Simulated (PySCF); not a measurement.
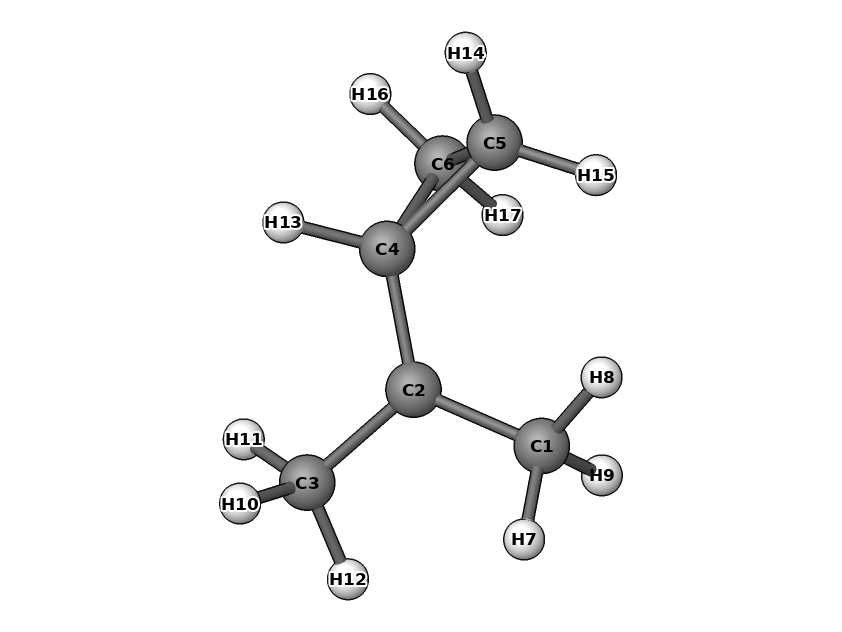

The questions are on isotropic NMR shieldings of the H atoms. The species has charge +1 and is a spin singlet. Geometry: an image of a reaction path computed with GFN2-xTB, not a minimum. Properties computed with GIAO PBE0/pcSseg-1 NMR shielding, non-relativistic, gas phase (PySCF 2.14.0).

Give the isotropic NMR shieldings of the H atoms atom by atom.

| atom | σ (ppm) |
| --- | --- |
| H7 | 27.78 |
| H8 | 28.19 |
| H9 | 28.34 |
| H10 | 27.92 |
| H11 | 27.93 |
| H12 | 27.80 |
| H13 | 27.78 |
| H14 | 28.67 |
| H15 | 28.90 |
| H16 | 27.96 |
| H17 | 28.77 |

The PBE0/pcSseg-1 NMR shielding run behind this (17 atoms in its input) took 22 s of wall time on one thread of Intel Xeon Platinum 8375C, with a peak memory of 0.79 GiB. The host was shared, so the time is rough.
